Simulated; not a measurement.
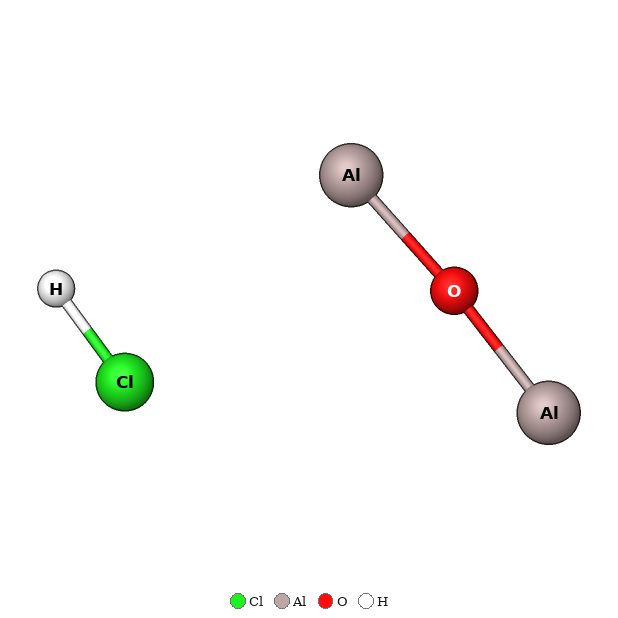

Figure made from data computed with an electronic-structure code.

Ball-and-stick drawing of a structure. Every bond is drawn as one stick, whatever its order.

Question: Count the atoms of each element.

Answer: Al2ClHO, 5 atoms: 2 aluminium, 1 chlorine, 1 hydrogen and 1 oxygen. Judged by distances it falls into 2 fragments: HCl, Al2O.

Question: Give the symmetry (Schoenflies symbol).

Answer: Cs.

Question: How many atoms are distinct by symmetry?

Answer: 5: 1 Cl, 1 Al, 1 O, 1 Al, 1 H.

Question: How many bonds of each kind are drawn?

Answer: 2 Al–O, 1 Cl–H. Sticks follow a distance rule.

Time and hardware: the PBE0-D4/def2-TZVP run behind this (5 atoms in its input) took 35 s of wall time on 2 threads of Arm Neoverse V1. The host was shared, so the time is rough. The program was a development build.
